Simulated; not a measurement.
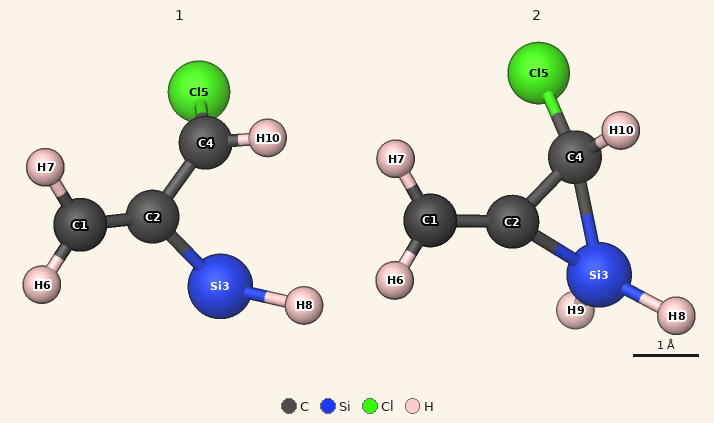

Two geometries of C₃H₅ClSi, drawn at one scale. One is the start of a relaxation, the other its converged end. Style: ball-and-stick. Shown at a tilt.

Theory: RKS PBE-D4/def2-SVP. Set-up: no spin polarisation; force threshold 0.015 eV/Å; at most 40 steps.

**Which of the two is the end point?**

Structure 2 is the relaxed one. The run was meant to prepare an end point of a later path (torsion) calculation, from a guessed geometry; whether the relaxed structure still is that end point isn't judged here. The energy falls by 181.8 kJ/mol in 11 accepted moves (14 points after the start). Largest force component: 4.8 eV/Å at the start, 0.0084 eV/Å at the end. The line search rejected the trial steps at points 7, 9, 13 of the run, counted from 0. The atom that moves furthest after the best rigid fit is Cl5 (0.53 Å). By element the largest moves are Cl 0.53 Å, H 0.44 Å, Si 0.38 Å, C 0.38 Å. Some distances before and after: Si3–C4 2.330 → 1.910 Å, C2–Si3 1.700 → 1.852 Å, Si3–Cl5 3.208 → 3.328 Å, C4–H10 1.027 → 1.108 Å. Among the angles between lasting bonds that change: Si3–C2–C4 96.3° → 68.7°, C1–C2–Si3 134.4° → 149.5°, C2–C4–H10 124.5° → 115.1°.

Run time: the PBE-D4/def2-SVP relaxation behind this (10 atoms in its input) took 51 s (wall time) on 2 threads of Arm Neoverse N1, with a peak memory of 0.15 GiB. Launch command: `dft run input.yaml --threads 2 --pin off --max-ram 3072MiB --backend cpu --events-out ev --progress --plain --runs-dir out`. The host was shared, so the time is rough. The program was a development build.
